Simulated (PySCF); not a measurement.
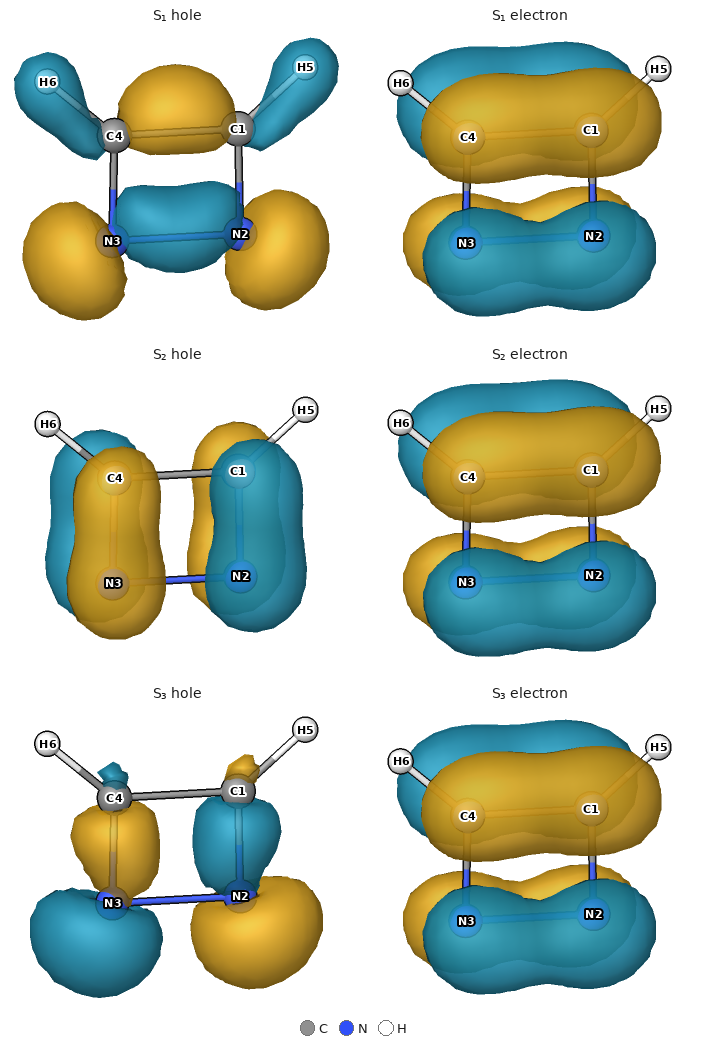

Figure 1: C2H2N2, SMILES `C1=NN=C1`. Leading natural transition orbitals (full linear response singlet states).

Computed with PySCF, B3LYP/def2-SVPD, geometry: GFN2-xTB. This is a single-reference result, which may miss multireference character in this system. No frequency check shows the geometry to be a minimum.

Input script:

```python
import numpy as np
from pyscf import gto, scf, dft, tdscf
from pyscf.scf import atom_ks, atom_hf
from scipy.linalg import block_diag

def solve(mol, dm0=None, hcore=None):
    mf = (dft.UKS if mol.spin else dft.RKS)(mol, xc='b3lyp')
    mf.grids.level = 3
    mf = mf.density_fit(auxbasis='def2-universal-jkfit')
    mf.conv_tol, mf.max_cycle = 1e-8, 80
    if hcore is not None:
        mf.get_hcore = lambda *args: hcore
    mf.kernel(dm0)
    if not mf.converged:
        mf = mf.newton().run(mf.mo_coeff, mf.mo_occ, max_cycle=30)
    assert mf.converged, 'SCF not converged'
    return mf

mol = gto.M(atom='''
C      0.75141     0.58826     0.00000
N      0.77774    -0.68840     0.00000
N     -0.77774    -0.68840     0.00000
C     -0.75141     0.58826     0.00000
H      1.56746     1.28925     0.00000
H     -1.56746     1.28925     0.00000
''', basis='def2-svpd', charge=0, spin=0, verbose=4)
mf = solve(mol)
td = mf.TDDFT()
td.nstates, td.singlet, td.conv_tol = 5, True, 1e-5
td.kernel()
td.analyze()
x, y = np.array([p[0] for p in td.xy]), np.array([p[1] + 0 * p[0] for p in td.xy])
f, mu = td.oscillator_strength(), td.transition_dipole()
nto = [td.get_nto(state=i + 1, verbose=4) for i in range(len(td.e))]
# spherically averaged free atoms, for the promolecule
atm = atom_ks.get_atm_nrks(mol, xc='b3lyp')
pro = block_diag(*[(atm[a[0]][2] * atm[a[0]][3]) @ atm[a[0]][2].T for a in mol._atom])
np.savez('result.npz', e=td.e, f=f, ok=td.converged, w=[n[0] for n in nto], nto=[n[1] for n in nto], x=x, y=y, c=mf.mo_coeff, occ=mf.mo_occ, eps=mf.mo_energy, pro=pro, mu=mu)
```

Command:

```sh
OMP_NUM_THREADS=1 python input.py
```

The run took 92 s on 1 thread of Intel(R) Xeon(R) Platinum 8488C (Sapphire Rapids), on a shared host, peak memory 0.54 GiB.

### Give the energy and character of each state.

By state:
- S₁: 3.09 eV (401 nm), f = 0.001 (very weak), n → π*; the leading pair carries 100 %; hole on N2 and N3 (33 % each) and C1 and C4 (12 % each), electron on C1 and C4 (24 % each) and N2 and N3 (22 % each); their centroids lie 0.4 Å apart.
- S₂: 3.44 eV (361 nm), f = 0.001 (very weak), π → π*; the leading pair carries 97 %; hole on N2 and N3 (28 % each) and C1 and C4 (20 % each), electron on C1 and C4 (24 % each) and N2 and N3 (22 % each); their centroids lie 0.3 Å apart.
- S₃: 4.15 eV (299 nm), f = 0.000 (dark), n → π*; the leading pair carries 100 %; hole on N2 and N3 (41 % each) and C1 and C4 (8 % each), electron on C1 and C4 (25 % each) and N2 and N3 (22 % each); their centroids lie 0.9 Å apart.
